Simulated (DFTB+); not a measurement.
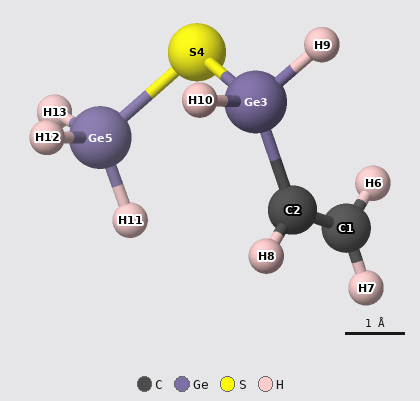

Fig. 1: The structure (ball-and-stick view, seen at a tilt; atoms are numbered from 1 in the order of the input). Sticks mark near contacts.

# Energy and gradient calculation, with input and output: C$_{2}$H$_{8}$Ge$_{2}$S

C$_{2}$H$_{8}$Ge$_{2}$S, computed with GFN2-xTB, R-SCC, dispersion built in, COSMO solvent methanole (DFTB+ 25.1).

The geometry comes from this level: GFN2-xTB.

### Input file (dftb_in.hsd)
```
Geometry = GenFormat {
  <<< "start.gen"
}

Hamiltonian = xTB {
  Method = "GFN2-xTB"
  Solvation = Cosmo {
    Solvent = fromName {
      "methanole"
    }
    RadiiScaling = {
      C = 1.1
      Ge = 1.1
      S = 1.1
      H = 1.1
    }
    AngularGrid = 26
    FreeEnergyShift [kcal/mol] = 0.0
    Solver = DomainDecomposition {
      MaxMoment = 10
      Accuracy = 1e-08
    }
  }
}

Analysis = {
  PrintForces = Yes
}

Options = {
  WriteResultsTag = Yes
}

ParserOptions = {
  ParserVersion = 14
}
```

### File start.gen
```
13 C
C Ge S H
   1  1     -1.172510     -0.987800      1.773920
   2  1      0.006000     -0.450430      1.504940
   3  2      1.097680     -0.993690     -0.029560
   4  3      0.068870     -0.586660     -1.961590
   5  2     -0.158410      1.592770     -1.793760
   6  4     -1.586280     -1.767890      1.152510
   7  4     -1.776340     -0.679060      2.614190
   8  4      0.398150      0.336290      2.137260
   9  4      1.346900     -2.479610     -0.080900
  10  4      2.434130     -0.280700      0.010510
  11  4     -0.970580      1.983500     -0.589690
  12  4      1.174390      2.282750     -1.697520
  13  4     -0.861990      2.030530     -3.040320
```

Hardware: 1 thread of Intel Xeon (Emerald Rapids), 144 GiB of memory available, shared host.

Command:
```bash
dftb+ > dftb.out
```

### What the program printed
```
|  DFTB+ development version (commit: a23bfb2)

Reading input file 'dftb_in.hsd'
Parser version: 14

--------------------------------------------------------------------------------

Processed input in HSD format written to 'dftb_pin.hsd'

Starting initialization...
--------------------------------------------------------------------------------
OpenMP threads:              1
Chosen random seed:          1987710139
Current stacksize:           unlimited
Mode:                        Static calculation
Self consistent charges:     Yes
SCC-tolerance:                 0.100000E-04
Max. scc iterations:                    100
Shell resolved Hubbard:      Yes
Spin polarisation:           No
Nr. of up electrons:            15.000000
Nr. of down electrons:          15.000000
Periodic boundaries:         No
Electronic solver:           Relatively robust
Mixer:                       Broyden mixer
Mixing parameter:                  0.200000
Nr. of chrg. vec. in memory:            100
Max. SCC-cycles:                        100
tblite library version:      0.3.0
-> parametrization:          GFN2-xTB
-> repulsion:                Yes
-> dispersion:               Yes
-> halogen bonding:          No
-> electrostatics:           Yes
   -> isotropic:             Yes
   -> anisotropic:           Yes
   -> third-order:           Yes
Electronic temperature:              0.950045E-03 H      0.258520E-01 eV
Initial charges:             Set automatically (system chrg:   0.000E+00)
Included shells:             C:  s, p
                            Ge:  s, p, d
                             S:  s, p, d
                             H:  s
Solvation:                   conductor like screening model
Dielectric constant:           3.360000E+01
Free energy shift:             0.000000E+00 H      0.000000E+00 eV
Grid points:                   3.380000E+02 total            26 per atom
Solver:                      domain decomposition
SASA model:                  No
Solvated fields rescaled:    Yes
Extra options:
                             Mulliken analysis
                             Force calculation
Force type                   original

--------------------------------------------------------------------------------

***  Geometry step: 0

 iSCC Total electronic   Diff electronic      SCC error
    1   -0.15592180E+02    0.00000000E+00    0.16772182E+01
    2   -0.15610985E+02   -0.15592180E+02    0.12414891E+01
    3   -0.15605410E+02   -0.18805249E-01    0.41374914E+00
    4   -0.15602105E+02    0.55750478E-02    0.21766256E+00
    5   -0.15600453E+02    0.33047688E-02    0.10491518E+00
    6   -0.15601692E+02    0.16519392E-02    0.24812648E-01
    7   -0.15601781E+02   -0.12381250E-02    0.17139122E-01
    8   -0.15601912E+02   -0.89627040E-04    0.11299309E-01
    9   -0.15602030E+02   -0.13064751E-03    0.51426532E-02
   10   -0.15602028E+02   -0.11789545E-03    0.34658957E-02
   11   -0.15602003E+02    0.19423134E-05    0.12803166E-02
   12   -0.15602001E+02    0.24712733E-04    0.75138614E-03
   13   -0.15602000E+02    0.17564014E-05    0.59796662E-03
   14   -0.15602004E+02    0.12344347E-05    0.23905083E-03
   15   -0.15602003E+02   -0.35941775E-05    0.12470045E-03
   16   -0.15602003E+02    0.33326719E-06    0.55170444E-05

Total Energy:                      -15.4595579962 H         -420.6760 eV
Extrapolated to 0K:                -15.4595579962 H         -420.6760 eV
Total Mermin free energy:          -15.4595579962 H         -420.6760 eV
Force related energy:              -15.4595579962 H         -420.6760 eV

Cavity information written to dftbp.cosmo

--------------------------------------------------------------------------------
--------------------------------------------------------------------------------
SCC                                    +       0.13 ( 95.0%)       0.14 ( 95.1%)
--------------------------------------------------------------------------------
Missing                                +       0.01 (  5.0%)       0.01 (  4.9%)
Total                                  =       0.14 (100.0%)       0.14 (100.0%)
--------------------------------------------------------------------------------
```

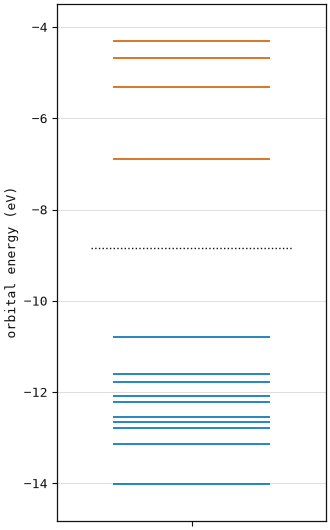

Fig. 2: Orbital energies near the frontier; the dotted line parts filled from empty levels, and levels within 0.02 eV of each other stand side by side. Highest filled −10.79 eV, lowest empty −6.88 eV, 3.91 eV apart.

### Summary

```csv
quantity,value
outcome,converged
total energy,−15.459558 hartree
solvation energy,−0.007496 hartree
basis functions,43
largest force,0.839 eV/Å
HOMO,−10.79 eV
LUMO,−6.88 eV
dipole moment,4.97 D
peak memory,0.071 GiB
```

### Notes

Settings chosen away from the usual ones: angular_grid. These settings are looser than, or depart from, a standard set-up, so the numbers are not reference values for this system.

The DFTB+ run behind this (13 atoms in its input) needed 0.18 s (wall time) on one thread of Intel Xeon Platinum 8559C (Emerald Rapids). The machine was shared with other jobs, which can slow a run.
